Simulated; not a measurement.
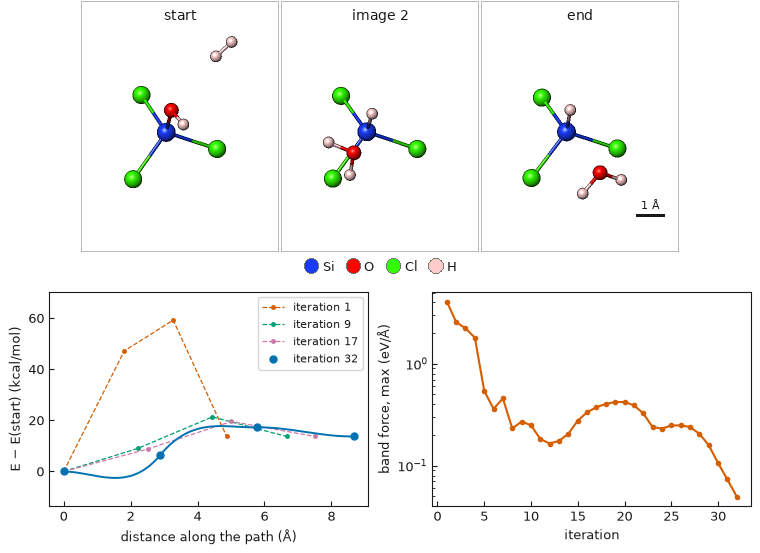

A search for the minimum-energy path of SiH3OCl3, made up of SiHOCl₃ and H2 by the nudged elastic band. Images are numbered from 0 (start) to 3 (end). The plot follows the band through its iterations. The picture is a ball-and-stick view, seen from a free direction.

Method: UKS PBE-D4/def2-SVP.

The input:
```yaml
crystal:
  periodic: [false, false, false]
  atoms:
    - { symbol: Si, position_ang: [-0.979393, -0.039568, -0.607793] }
    - { symbol: O, position_ang: [0.521293, -0.667197, -0.296168] }
    - { symbol: Cl, position_ang: [-1.684689, -0.667475, -2.438872] }
    - { symbol: Cl, position_ang: [-0.946219, 2.01934, -0.610102] }
    - { symbol: Cl, position_ang: [-2.199111, -0.718319, 0.886236] }
    - { symbol: H, position_ang: [1.800908, 0.096804, 1.722381] }
    - { symbol: H, position_ang: [2.258833, 0.39621, 2.264235] }
    - { symbol: H, position_ang: [1.228378, -0.419794, -0.919818] }
magnetization:
  spin_polarized: true
basis:
  gaussian: { orbitals: def2-SVP }
hamiltonian:
  xc: pbe
  dispersion: d4
neb:
  order_check: false
  images: 2
  f_tol: 0.05
  max_iterations: 60
  climbing: false
  final_atoms:
    - { symbol: Si, position_ang: [-0.95897952, -0.11080246, 0.39289377] }
    - { symbol: O, position_ang: [1.86609255, -0.11290369, -0.14938897] }
    - { symbol: Cl, position_ang: [-0.85168224, -1.08093803, -1.44132217] }
    - { symbol: Cl, position_ang: [-0.54905406, 1.90994246, 0.13376479] }
    - { symbol: Cl, position_ang: [-2.9447066, -0.2141064, 0.97348451] }
    - { symbol: H, position_ang: [1.85746119, 0.84937098, -0.32013298] }
    - { symbol: H, position_ang: [-0.14346959, -0.7502578, 1.45053255] }
    - { symbol: H, position_ang: [1.72433827, -0.49030405, -1.03973251] }
  initial_path:
    images:
      - { positions_ang: [[-0.979393, -0.039568, -0.607793], [0.521293, -0.667197, -0.296168], [-1.684689, -0.667475, -2.438872], [-0.946219, 2.01934, -0.610102], [-2.199111, -0.718319, 0.886236], [1.800908, 0.096804, 1.722381], [2.258833, 0.39621, 2.264235], [1.228378, -0.419794, -0.919818]] }
      - { positions_ang: [[-0.79940612, 0.04953405, -0.20393076], [1.02373654, -0.45005645, -0.34274631], [-1.39481713, -0.79458939, -1.95023493], [-0.80884678, 2.05935386, -0.41723403], [-2.19260828, -0.55696714, 1.15303967], [1.48939593, -0.03500543, 1.16873418], [1.10297316, 0.19903573, 1.69464417], [1.57957267, -0.47130424, -1.10217299]] }
      - { positions_ang: [[-0.79260163, 0.02578923, 0.1296315], [1.47200306, -0.26529201, -0.29381997], [-1.1171482, -0.9324104, -1.61771832], [-0.67645846, 2.02288801, -0.16927843], [-2.44114015, -0.38889627, 1.18212251], [1.508247, 0.21585023, 0.48789619], [0.30220563, -0.1831202, 1.42341002], [1.74489276, -0.49480759, -1.14214449]] }
      - { positions_ang: [[-0.95897952, -0.11080246, 0.39289377], [1.86609255, -0.11290369, -0.14938897], [-0.85168224, -1.08093803, -1.44132217], [-0.54905406, 1.90994246, 0.13376479], [-2.9447066, -0.2141064, 0.97348451], [1.85746119, 0.84937098, -0.32013298], [-0.14346959, -0.7502578, 1.45053255], [1.72433827, -0.49030405, -1.03973251]] }
```

Run as
```bash
dft run input.yaml --threads 4 --pin off --max-ram 5120MiB --backend cpu --events-out ev --progress --plain --runs-dir out
```

### Did the band converge, and can the barrier be trusted?

The run is converged, with reservations. The band converged in 32 iterations. The largest component of the band force went from 4.1 to 0.05 eV/Å. No image climbed, so unless symmetry puts the highest image on the saddle point, the true maximum along this path can be higher. So few images resolve the path coarsely. The first iteration put the highest image at 59.2 kcal/mol. The highest point, image 2, lies 17.3 kcal/mol above the start and 3.5 kcal/mol above the end; the end is at +13.7 kcal/mol relative to the start.

Limits of the set-up: the start holds two separate molecules, 2.5 Å apart at their closest, whose relative position is a soft coordinate.

The run took 2.9 min on 4 threads of Arm Neoverse N1, with other jobs on the host, peak memory 0.19 GiB.
